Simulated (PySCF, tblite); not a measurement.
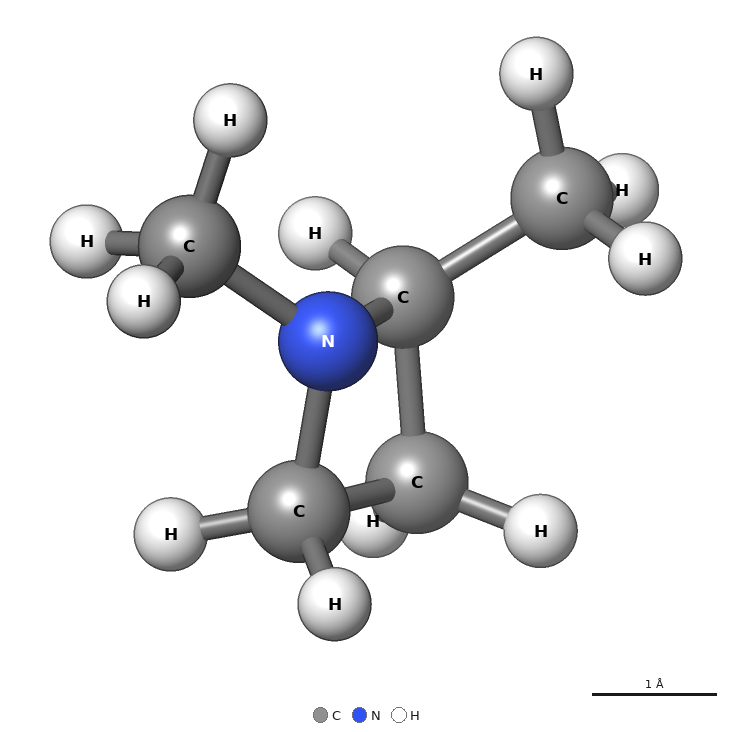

Every bond is drawn as one stick, whatever its order.

The geometry was computed by an optimisation with GFN2-xTB. A GFN2-xTB frequency run at this geometry shows a minimum.

Question: Which formula does it have?

Answer: C₅H₁₁N, 17 atoms: 5 carbon, 11 hydrogen and 1 nitrogen.

Question: Give the symmetry (Schoenflies symbol).

Answer: C1.

The parts below concern this one geometry. Atoms keep their numbers from picture to picture.

## Electronic properties

A GFN2-xTB frequency run at this geometry shows a minimum. Properties computed with PBE0/pcSseg-1, gas phase (PySCF 2.14.0).

Computed properties:

- dipole moment: 0.83 D
- HOMO energy (Kohn–Sham orbital): −6.07 eV
- LUMO energy (Kohn–Sham orbital): 1.61 eV
- HOMO–LUMO gap: 7.68 eV

## Charges

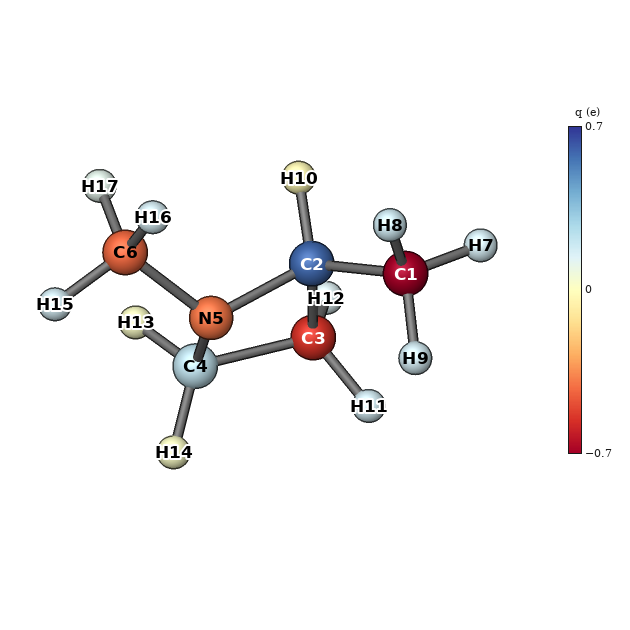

Atoms are coloured by their ESP-fitted charges. A GFN2-xTB frequency run at this geometry shows a minimum. Method: PBE0/pcSseg-1, gas phase (PySCF 2.14.0).

List the ESP-fitted charges.

```json
{"atom": "C1", "value (e)": "−0.69"}
{"atom": "C2", "value (e)": "0.58"}
{"atom": "C3", "value (e)": "−0.55"}
{"atom": "C4", "value (e)": "0.21"}
{"atom": "N5", "value (e)": "−0.39"}
{"atom": "C6", "value (e)": "−0.42"}
{"atom": "H7", "value (e)": "0.16"}
{"atom": "H8", "value (e)": "0.18"}
{"atom": "H9", "value (e)": "0.17"}
{"atom": "H10", "value (e)": "−0.02"}
{"atom": "H11", "value (e)": "0.17"}
{"atom": "H12", "value (e)": "0.13"}
{"atom": "H13", "value (e)": "0.02"}
{"atom": "H14", "value (e)": "0.02"}
{"atom": "H15", "value (e)": "0.17"}
{"atom": "H16", "value (e)": "0.16"}
{"atom": "H17", "value (e)": "0.11"}
```

## NMR shielding

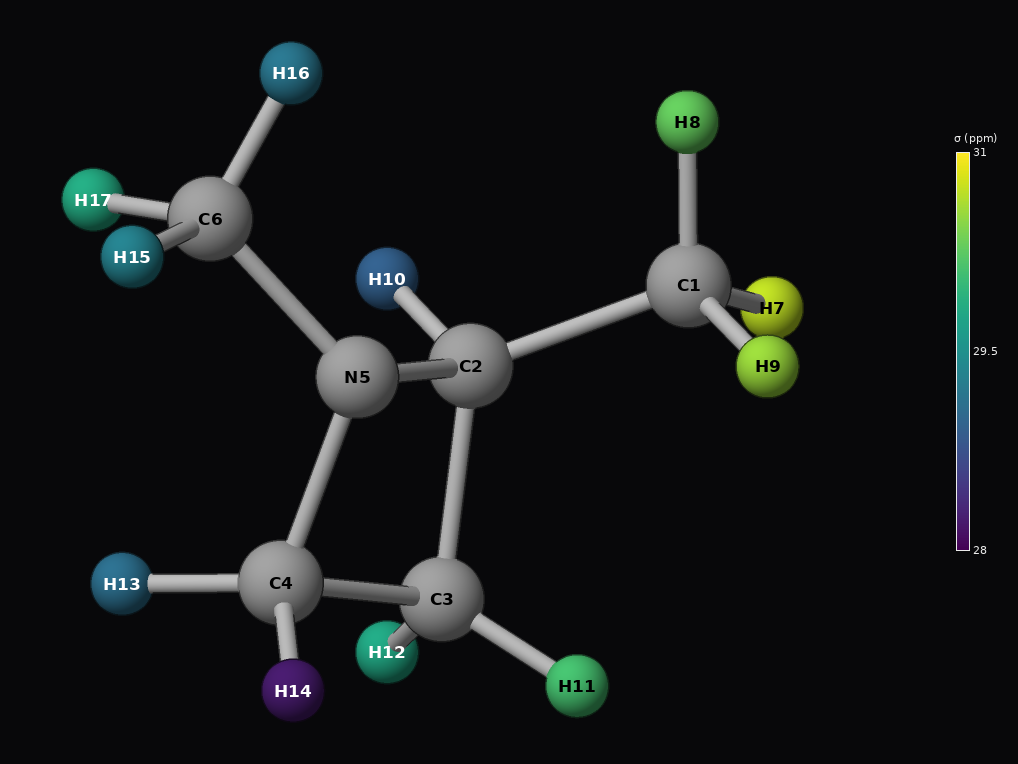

Atoms are coloured by their isotropic NMR shieldings (H only, the others grey). A GFN2-xTB frequency run at this geometry shows a minimum. Properties computed with GIAO PBE0/pcSseg-1 NMR shielding, non-relativistic, gas phase (PySCF 2.14.0).

Question: Which H atom is the most shielded (lowest chemical shift)?

Answer: H7 (30.72 ppm).

Question: Which H atom is the least shielded (highest chemical shift)?

Answer: H14 (28.23 ppm).

Question: How wide is the range of H shifts?

Answer: 2.49 ppm.

Give the isotropic NMR shieldings of the H atoms atom by atom.

| atom | σ (ppm) |
| --- | --- |
| H7 | 30.72 |
| H8 | 30.29 |
| H9 | 30.54 |
| H10 | 28.92 |
| H11 | 30.11 |
| H12 | 29.80 |
| H13 | 29.10 |
| H14 | 28.23 |
| H15 | 29.32 |
| H16 | 29.18 |
| H17 | 29.84 |

## Ring current

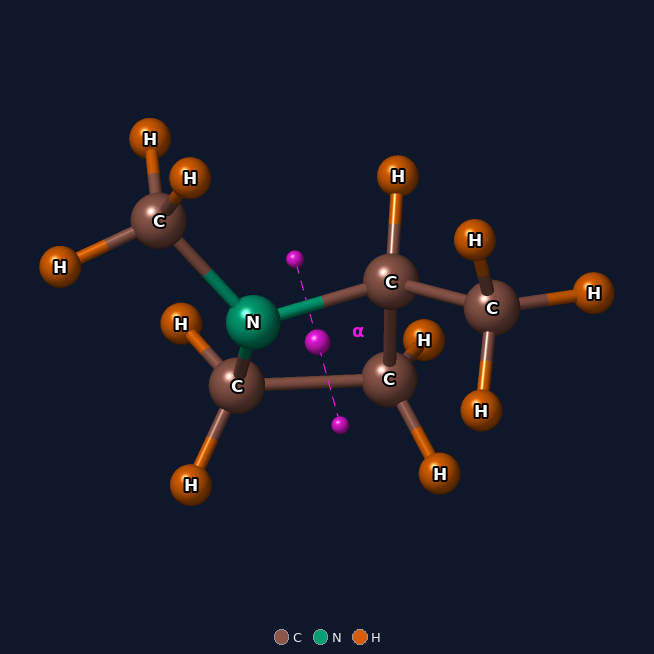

The small points mark where nucleus-independent chemical shifts (NICS) were computed: at the centre of each lettered ring and 1 Å above and below it. A GFN2-xTB frequency run at this geometry shows a minimum. Method: GIAO PBE0/pcSseg-1 NMR shielding, non-relativistic, gas phase (PySCF 2.14.0).

Give NICS(0), NICS(1) and the out-of-plane component NICS(1)zz for each ring (means of the two sides).

| ring | members | NICS(0) | NICS(1) | NICS(1)zz |
| --- | --- | --- | --- | --- |
| α | C3N | −4.0 | −1.1 | 2.8 |

Values in ppm.

Timing: one of the runs behind this, the PBE0/pcSseg-1 NMR shielding run (17 atoms in its input), took 17 s (wall time) on one thread (processor not recorded).
